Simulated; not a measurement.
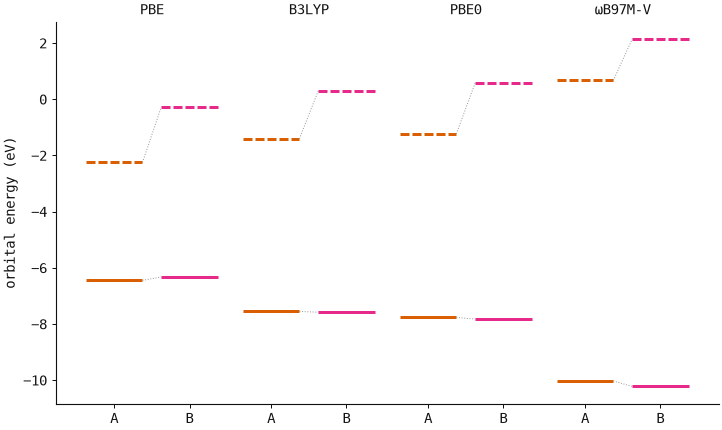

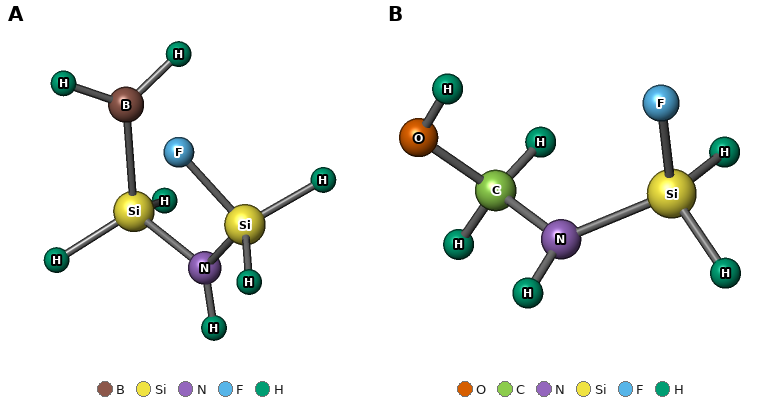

One change: A, BSi₂NH₇F (SMILES B[SiH2]N[SiH2]F), becomes B, CH₆FNOSi (SMILES OCN[SiH2]F). BSiH₄ (bound through Si) on N is replaced by CH₃O (bound through C). HOMO (solid) and LUMO (dashed) computed in def2-TZVPP at PBE0-D4/def2-TZVP geometries, both minima by their frequencies, gas phase. Empty levels above zero depend strongly on the basis.

What does the change do to HOMO and LUMO?

PBE: the HOMO rises by 0.12 eV, the LUMO rises by 1.97 eV, and the separation goes from 4.20 to 6.05 eV. B3LYP: the HOMO falls by 0.03 eV, the LUMO rises by 1.70 eV, and the separation goes from 6.14 to 7.87 eV. PBE0: the HOMO falls by 0.06 eV, the LUMO rises by 1.81 eV, and the separation goes from 6.54 to 8.40 eV. ωB97M-V: the HOMO falls by 0.19 eV, the LUMO rises by 1.47 eV, and the separation goes from 10.70 to 12.36 eV.

Do the functionals agree on the effect?

Not on every direction; the HOMO shift lies between −0.19 and 0.12 eV and the LUMO shift between 1.47 and 1.97 eV, while the separations themselves differ by up to 6.5 eV between functionals.

Caveats: one conformer of each flexible molecule.
